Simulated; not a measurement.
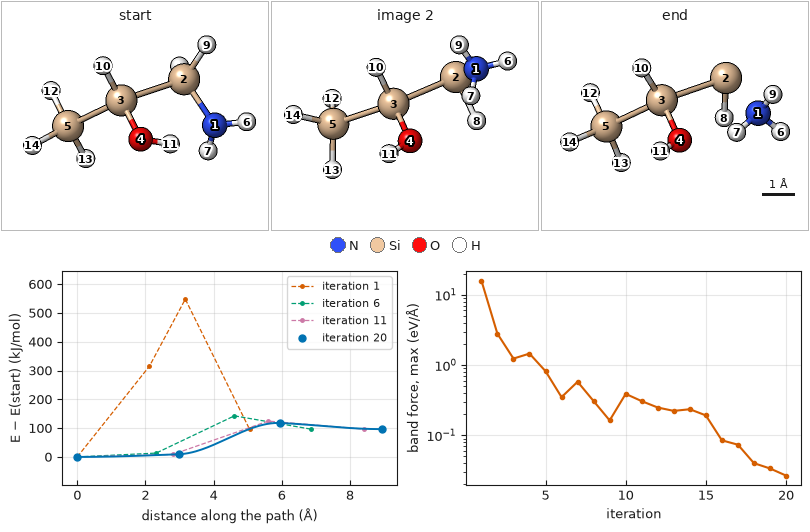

A search for the minimum-energy path of Si3NH9O by the nudged elastic band. Images are numbered from 0 (start) to 3 (end). The plot follows the band through its iterations. The picture is a ball-and-stick view, seen from a free direction.

These are results of RKS B3LYP/def2-SVP, not measurements. Run with 2 movable images; no climbing image; force threshold 0.03 eV/Å; iteration limit 60; starting path through a guess of the saddle point.

How did the profile develop, and is the result final?

Answer. The run is converged, with reservations. The band converged in 20 iterations. The largest component of the band force went from 16 to 0.027 eV/Å. No image climbed, so unless symmetry puts the highest image on the saddle point, the true maximum along this path can be higher. So few images resolve the path coarsely. The first iteration put the highest image at 547.8 kJ/mol. The energy climbs by 117.8 kJ/mol to image 2 and then falls by 21.2 kJ/mol, so the end point sits at +96.6 kJ/mol.

Cost: the B3LYP/def2-SVP path search behind this (14 atoms in its input) took 97 s (wall time) on 2 threads of Intel Xeon 6975P-C (Granite Rapids), with a peak memory of 0.33 GiB. The host was shared, so the time is rough. The program was a development build.
